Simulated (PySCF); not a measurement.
```xyz
10

O     1.1971    1.1378   -0.2797
Ge   -0.1940    0.0640   -0.0139
H     2.0315    0.6461   -0.4400
H    -0.0288   -0.7254    1.3036
H    -1.4205    0.9829    0.0608
H    -0.3335   -0.9371   -1.1824
N     3.6430   -0.2240   -0.7595
H     4.1957   -0.2892    0.0909
H     3.5955   -1.1548   -1.1646
H     4.1577    0.3632   -1.4104
```

Geometry: PBE0-D3(BJ)/def2-SVPD.

All numbers below come from wB97M-D3(BJ)/def2-TZVPD, SCF density, gas phase in PySCF 2.14.0.

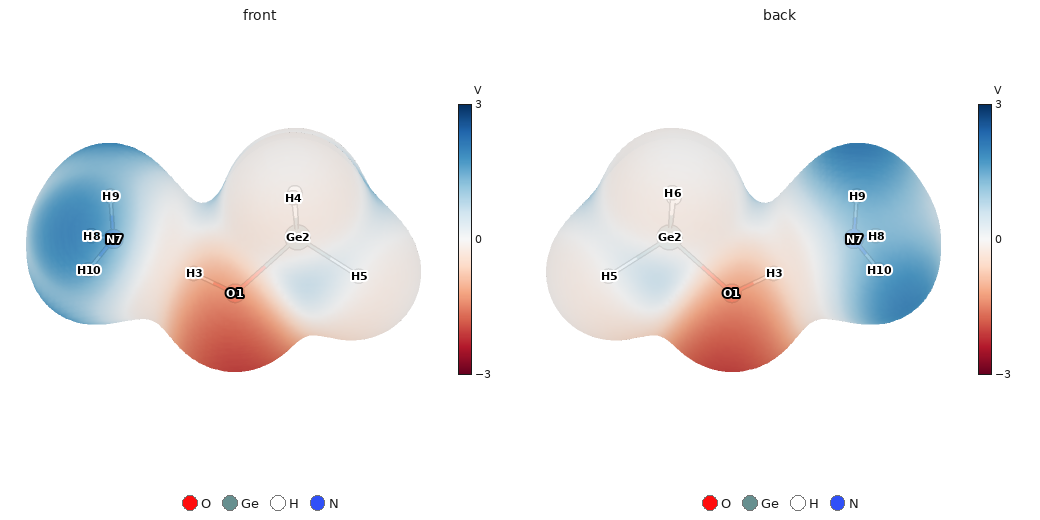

GeH4O···NH3. The electrostatic potential painted on the density surface at 0.002 e/bohr³, seen from the front and from behind; red is negative and blue positive.

**Which sites attract a positive test charge, and which a negative one?**

A positive charge is drawn to the negative regions and a negative charge to the positive ones. The most negative region (about −2.0 V) lies over O1, the most positive (about +2.0 V) over H8, H9 and H10. O1 is a likely acceptor of a hydrogen bond.

Time and hardware: the PySCF run behind this (10 atoms in its input) took 26 s (wall time) on one thread of AMD EPYC 9R45, with a peak memory of 0.66 GiB. The host was shared with other jobs.
